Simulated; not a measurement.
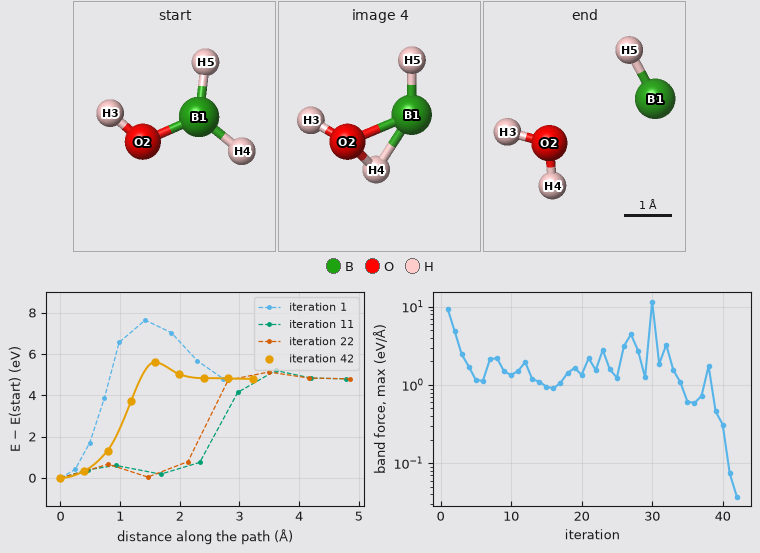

A nudged-elastic-band calculation for BH3O. Images are numbered from 0 (start) to 8 (end). The plot follows the band through its iterations. A ball-and-stick model, seen face on.

Theory: RHF/def2-TZVP. Run with 7 movable images; climbing image; force threshold 0.05 eV/Å; iteration limit 60; starting path through a guess of the saddle point.

> How did the profile develop, and is the result final?

The result is final at these settings. The band converged in 42 iterations. The largest component of the band force went from 9.5 to 0.037 eV/Å. The climbing image converged on the top of the path. Its vibrational analysis gives one imaginary mode (1842i cm⁻¹), as a transition state must have. The first iteration put the highest image at 7.64 eV. Forward barrier 5.60 eV, backward barrier 0.80 eV, with image 4 at the top; the reaction energy is +4.80 eV.

Limits of the set-up: Hartree-Fock leaves out electron correlation.

The run took 95 s on 1 thread of Intel(R) Xeon(R) Platinum 8488C (Sapphire Rapids) (shared host), peak memory 0.13 GiB.
